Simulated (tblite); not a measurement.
```xyz
19
charge 0, multiplicity 1
C    -1.5995   -2.0860   -0.7826
C    -1.8097   -0.7294   -0.2137
F    -3.1090   -0.4289   -0.0373
C    -0.8858    0.1890    0.1175
C     0.5293   -0.0616   -0.0652
C     1.5044    0.7823    0.2706
C     2.9446    0.4527    0.0480
F     3.5501    1.3548   -0.7430
F     3.6399    0.4361    1.1987
F     3.1374   -0.7454   -0.5272
C    -1.3169    1.5178    0.6898
F    -0.7992    1.7059    1.9302
F    -0.8568    2.5468   -0.0658
H    -1.3504   -2.0200   -1.8418
H    -2.5193   -2.6573   -0.6830
H    -0.7969   -2.6099   -0.2710
H     0.7868   -1.0090   -0.5159
H     1.3497    1.7501    0.7201
H    -2.4086    1.6212    0.7642
```

Describe the molecule in this file.

It has 19 atoms: 7 carbon, 6 hydrogen and 6 fluorine (C7H6F6). As SMILES it reads `C/C(F)=C(\C=C\C(F)(F)F)C(F)F`. It has no ring. Among its groups: alkene, C–F bond. Coordination: 3 C tetrahedral; 4 C trigonal planar.

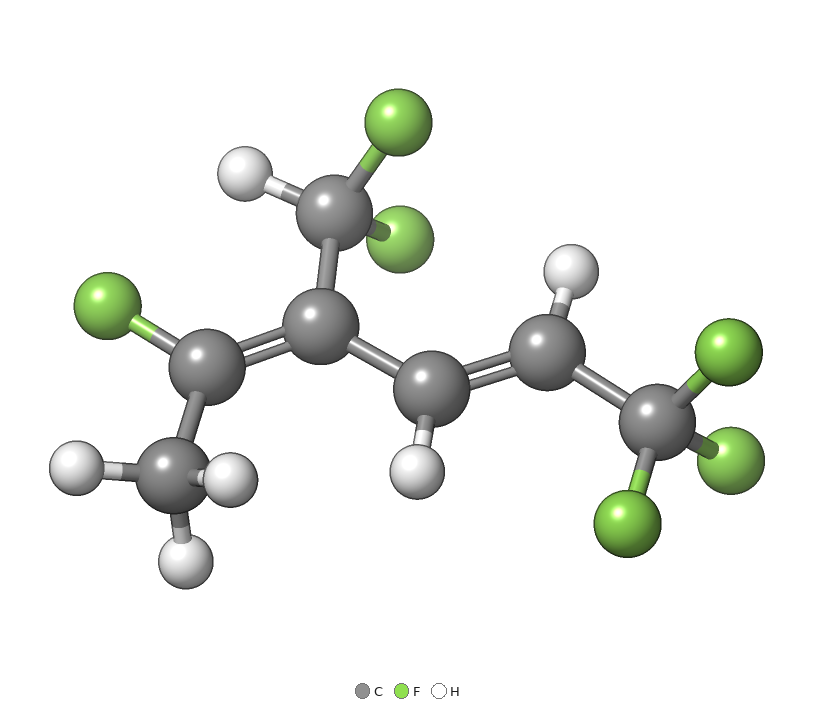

Figure made from data computed with tblite.

The GFN2-xTB harmonic vibrations run behind this (19 atoms in its input) took 1.1 s of wall time on 2 threads of AMD EPYC 7B13, with a peak memory of 0.18 GiB. The host was shared with other jobs, which can slow a run.
